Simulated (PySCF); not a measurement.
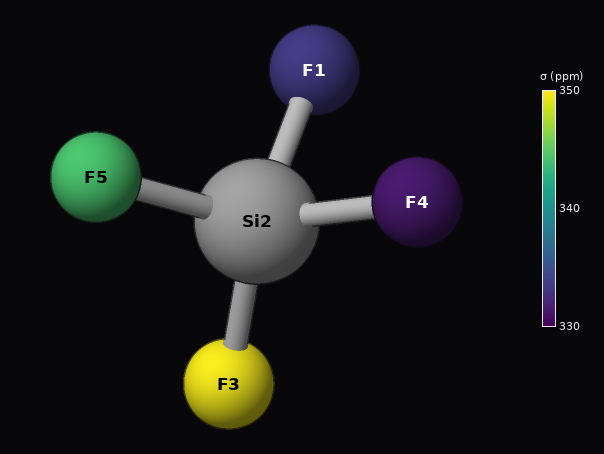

Atoms are coloured by their isotropic NMR shieldings (F only, the others grey). Geometry: a distorted geometry made from a computed GFN2-xTB structure, not a minimum. Level of theory: GIAO PBE0/pcSseg-1 NMR shielding, non-relativistic, gas phase (PySCF 2.14.0).

List the isotropic NMR shieldings of the F atoms.

```json
{"atom": "F1", "σ (ppm)": "333.4"}
{"atom": "F3", "σ (ppm)": "349.6"}
{"atom": "F4", "σ (ppm)": "331.5"}
{"atom": "F5", "σ (ppm)": "344.3"}
```

The PBE0/pcSseg-1 NMR shielding run behind this (5 atoms in its input) took 3.5 s of wall time on one thread (processor not recorded).
